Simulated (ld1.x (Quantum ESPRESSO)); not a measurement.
## Run report: Mn, pseudopotential generation

System: manganese (Mn, Z = 25), core [Ne], reference valence 3s2 3p6 3d6 4s1 4p0, valence charge 15.
Method: PAW potential, Wu–Cohen, scalar-relativistic, made with ld1.x (Quantum ESPRESSO) 7.5.

### Outcome

| quantity | value |
| --- | --- |
| outcome | ended with an error |
| hardware | 1 CPU thread, shared host |

### What went wrong

The generator stopped with the message “new_paw_hamiltonian: negative rho”. In words: the spherical valence density built from the smooth waves and the augmentation charge turned negative at some radius.

### Input file
```
 &input
   title='Mn', zed=25., rel=1, dft='WC', iswitch=3,
   config='[Ar] 3d6 4s1 4p0 4f-2',
   nld=4, rlderiv=1.85, eminld=-8.0, emaxld=5.0, deld=0.04
 /
 &inputp
   pseudotype=3, lpaw=.true., tm=.true., lloc=3,
   nlcc=.true., rcore=0.45,
   which_augfun='PSQ', rmatch_augfun_nc=.true.,
   file_pseudopw='Mn.UPF', file_wfcaegen='ae.wfc', file_wfcncgen='nc.wfc', file_beta='beta', file_chi='chi', file_wfcusgen='us.wfc'
 /
7
3S  1  0   2.00   0.00  1.15  1.20  0.0
4S  2  0   1.00   0.00  1.15  1.20  0.0
3P  2  1   6.00   0.00  1.25  1.70  0.0
4P  3  1   0.00   0.00  1.25  1.70  0.0
3D  3  2   6.00   0.00  0.75  0.95  0.0
3D  3  2   0.00   1.75  0.75  0.95  0.0
4F  4  3  -2.00   0.40  1.45  1.45  0.0
 &test
   configts(1)='3s2 3p6 3d6 4s1 4p0'
 /
```

Run as:
```bash
ld1.x < Mn.in > Mn.out
```

### The program's output
```
     Program LD1 v.7.5
     --------------------------- All-electron run ----------------------------

     Mn
     scalar relativistic calculation

     atomic number is 25.00
     dft =WC   lsd =0 sic =0 latt =0  beta=0.20 tr2=1.0E-14
     Exchange-correlation= WC
                           (   1   4  11   4   0   0   0)
     mesh =1187 r(mesh) = 100.09544 a.u. xmin = -7.00 dx = 0.01250
     1 Ry =  13.60569312 eV, c = 137.03599908

     n l     nl                  e(Ry)          e(Ha)          e(eV)
     1 0     1S 1( 2.00)      -472.1017      -236.0508     -6423.2702
     2 0     2S 1( 2.00)       -54.2969       -27.1484      -738.7464
     2 1     2P 1( 6.00)       -45.9717       -22.9859      -625.4771
     3 0     3S 1( 2.00)        -5.9831        -2.9916       -81.4044
     3 1     3P 1( 6.00)        -3.7031        -1.8515       -50.3832
     3 2     3D 1( 6.00)        -0.2492        -0.1246        -3.3906
     4 0     4S 1( 1.00)        -0.3040        -0.1520        -4.1356
     4 1     4P 1( 0.00)        -0.0633        -0.0316        -0.8608

     final scf error:  5.4E-15 reached in  34 iterations

     Etot =   -2315.823945 Ry,   -1157.911972 Ha,  -31508.389916 eV

     Ekin =    2341.321213 Ry,    1170.660606 Ha,   31855.297922 eV
     Encl =   -5536.428543 Ry,   -2768.214272 Ha,  -75326.947760 eV
     Eh   =     982.685565 Ry,     491.342782 Ha,   13370.118230 eV
     Exc  =    -103.402178 Ry,     -51.701089 Ha,   -1406.858308 eV

     normalization and overlap integrals

     s(1S/1S) =  1.000000  <r> =   0.0609  <r2> =    0.0050  r(max) =   0.0400
     s(2S/2S) =  1.000000  <r> =   0.2796  <r2> =    0.0923  r(max) =   0.2331
     s(2P/2P) =  1.000000  <r> =   0.2471  <r2> =    0.0751  r(max) =   0.1885
     s(3S/3S) =  1.000000  <r> =   0.8562  <r2> =    0.8476  r(max) =   0.7361
     s(3P/3P) =  1.000000  <r> =   0.9126  <r2> =    0.9855  r(max) =   0.7547
     s(3D/3D) =  1.000000  <r> =   1.3793  <r2> =    2.7345  r(max) =   0.7739
     s(4S/4S) =  1.000000  <r> =   3.2778  <r2> =   12.5796  r(max) =   2.6343
     s(4P/4P) =  1.000000  <r> =   5.1999  <r2> =   33.0650  r(max) =   3.7383

     ------------------------ End of All-electron run ------------------------

     --------------------- Generating PAW atomic setup --------------------

      Generating local pot.: lloc=3, matching radius rcloc =   1.4500

      Computing core charge for nlcc:

       r > 0.45 : true rho core
       r < 0.45 : rho core = a sin(br)/r    a=  28.78  b=   5.92

      Integrated core pseudo-charge :   2.86
      Wfc-us  3S rcutus= 1.199  Estimated cut-off energy=    36.08 Ry
      Wfc-us  4S rcutus= 1.199  Estimated cut-off energy=    67.44 Ry
      Wfc-us  3P rcutus= 1.701  Estimated cut-off energy=    29.62 Ry
      Wfc-us  4P rcutus= 1.701  Estimated cut-off energy=    56.12 Ry
      Wfc-us  3D rcutus= 0.957  Estimated cut-off energy=   122.49 Ry
      Wfc-us  3D rcutus= 0.957  Estimated cut-off energy=   129.35 Ry

     Required augmentation: PSQ   radius:    1.700000

     Q pseudized with Bessel functions
     Expected ecutrho=     775.5461 due to l1=  2   l2=  2

 %%%%%%%%%%%%%%%%%%%%%%%%%%%%%%%%%%%%%%%%%%%%%%%%%%%%%%%%%%%%%%%%%%%%%%%%%%%%%%
     Error in routine new_paw_hamiltonian (1):
     negative rho
 %%%%%%%%%%%%%%%%%%%%%%%%%%%%%%%%%%%%%%%%%%%%%%%%%%%%%%%%%%%%%%%%%%%%%%%%%%%%%%

     stopping ...
```

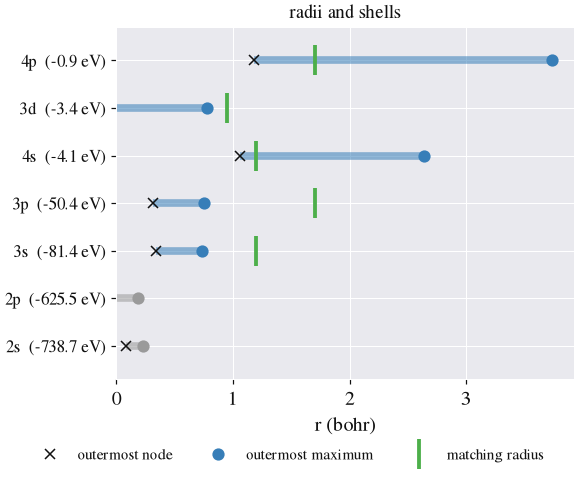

Outer shells of the all-electron reference atom: each bar runs from the outermost node (or the nucleus) to the outermost maximum of u(r); the tick is the radius chosen for the pseudo-wave. Shells without a tick have no pseudo-wave of their own. Levels, nodes and maxima are from ld1.x, scalar-relativistic.

- Radii against the shells: 3s: 1.20 bohr, outside the maximum; 3p: 1.70 bohr, outside the maximum; 4s: 1.20 bohr, between node and maximum; 3d: 0.95 bohr, outside the maximum; 4p: 1.70 bohr, between node and maximum.

Time and hardware: the calculation behind this lasted 0.15 s of wall time on one thread (processor not recorded).
